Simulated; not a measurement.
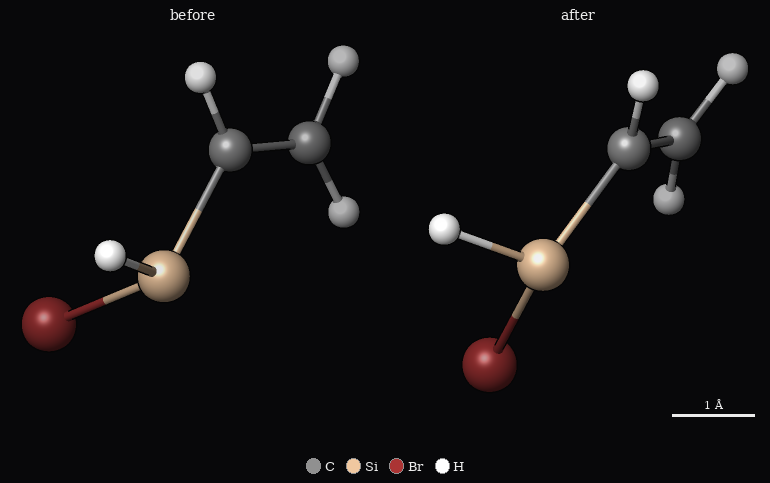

The structure of C2H4BrSi (multiplicity 2) (coarse preliminary run) before (left) and after (right) a relaxation, at one scale.

The picture is a ball-and-stick view, seen from a free direction.

The start comes from a force field.

Method: UKS PBE-D4/def2-SVP. (force threshold 0.03 eV/Å; at most 200 steps)

Question: Summarise the run.

Answer: The largest move after the best rigid fit is that of an H atom, 0.87 Å. By element the largest moves are H 0.87 Å, Br 0.85 Å, C 0.27 Å, Si 0.27 Å. Among the contacts that change: Br–Si 2.114 → 2.247 Å, C–C 1.294 → 1.354 Å, C–H 1.139 → 1.103 Å, C–Si 1.832 → 1.857 Å. Among the angles between lasting bonds that change: C–Si–H 107.9° → 112.4°, H–C–H 112.3° → 116.8°, C–C–H 125.3° → 121.7°. Among other motions, groups turn about C–Si by about 65°. After 12 geometry steps the energy has fallen by 10.7 kcal/mol. The largest force component goes from 4.3 to 0.024 eV/Å.

Time and hardware: the run behind this (8 atoms in its input) took 12 s (wall time) on 4 threads of Intel Xeon 6975P-C. Launch command: `dft run in.yaml --threads 4 --pin off --events-out ev --progress --plain --max-ram 10444MiB`. The host was shared, so the time is rough. The program was a development build.
